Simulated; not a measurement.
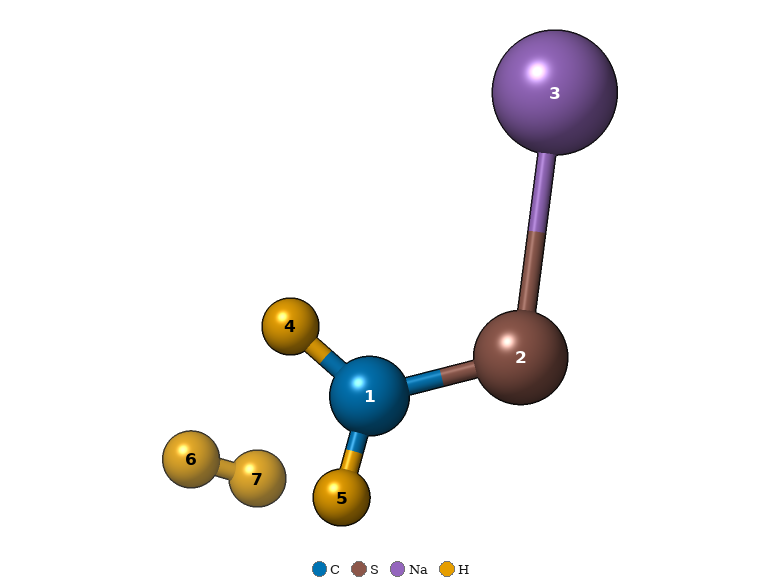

Numbered structure. Charge +1, singlet. The geometry was computed by an optimisation with PBE0-D4/def2-TZVP. No frequency run is at hand to confirm it as a minimum.

Give the bond lengths.

```csv
bond,length (Å)
C1–S2,1.607
C1–H4,1.087
C1–H5,1.088
S2–Na3,2.765
H6–H7,0.747
```

Run time: the PBE0-D4/def2-TZVP run behind this (7 atoms in its input) took 53 s of wall time on 2 threads of Arm Neoverse V1. The host was shared with other jobs. The program was a development build.
